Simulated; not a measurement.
Consider Ir3Rh2.

The calculation's input:

```
crystal:
  lattice:
    - [1.3624421174, 0.7866063066, 11.1235547012]
    - [-1.3624421174, 0.7866063066, 11.1235547012]
    - [0.0, -1.5732126632, 11.1235546976]
  atoms:
    - { symbol: Ir, position: [0.300032, 0.300032, 0.300032] }
    - { symbol: Ir, position: [0.5, 0.5, 0.5] }
    - { symbol: Ir, position: [0.699968, 0.699968, 0.699968] }
    - { symbol: Rh, position: [0.899873, 0.899873, 0.899873] }
    - { symbol: Rh, position: [0.100127, 0.100127, 0.100127] }
basis:
  ecutwfc: 420
kpoints:
  mp_grid: { grid: [18, 18, 18] }
hamiltonian:
  xc: pbe
scf:
  occupations: { method: fermi_dirac, width: 0.15 }
output:
  forces: true
  stress: true
  eigenvalues: true
  write_density: true
  write_potential: true
  elf: true
  volumetric_format: npy
relax:
  adjacent_minimum: "off"
  f_tol: 0.001
  max_steps: 60
  cell: { stress_tol: 0.01 }
```

Run with:

```sh
dft run input.yaml --threads 1 --pin off --max-ram 3072MiB --backend cpu --events-out ev --progress --plain --runs-dir out
```

Below, planes, directions and counts refer to the conventional cell (a = 2.73 Å, b = 2.73 Å, c = 33.40 Å, α = 90.00°, β = 90.00°, γ = 120.00°).

The fields are those of the run's last geometry, not of the input's.

Space group R-3m; a structure generated by program, which may or may not match a known phase; computed without spin polarisation.

Method: DFT PBE, scalar-relativistic, plane waves, PAW.

Predict the valence pseudo-density and electron localisation function between the atoms.

Ir–Rh (2.72 Å): ρ is about 0.39 e/Å³ halfway; the ELF is about 0.30 at the midpoint: no localised pair shows between them.
Ir–Ir (2.73 Å): ρ at the midpoint is about 0.44 e/Å³; the ELF is about 0.35 at the midpoint: no shared electron pair shows on this line.

Does the calculation make it a metal, or give it a gap?

It is metallic or semimetallic at this level of theory: no gap opens.

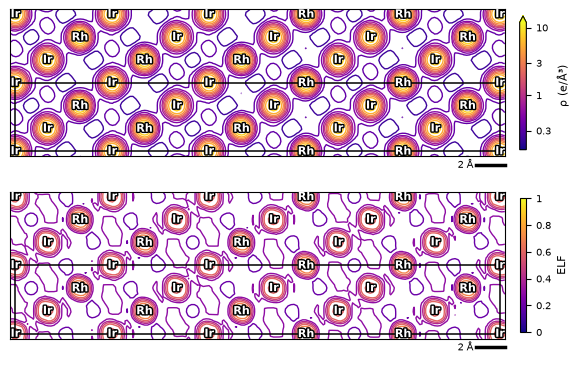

Computed valence pseudo-density and electron localisation function on the (110) plane of the conventional cell, in this order. 

The density is the valence pseudo-density of a PAW calculation; it isn't the true density close to the nuclei.

Time and hardware: the PBE cell relaxation behind this (5 atoms in its input) took 4.6 min on one thread of Intel Xeon 6975P-C (Granite Rapids), with a peak memory of 1.6 GiB. The host was shared, so the time is rough. The program was a development build.
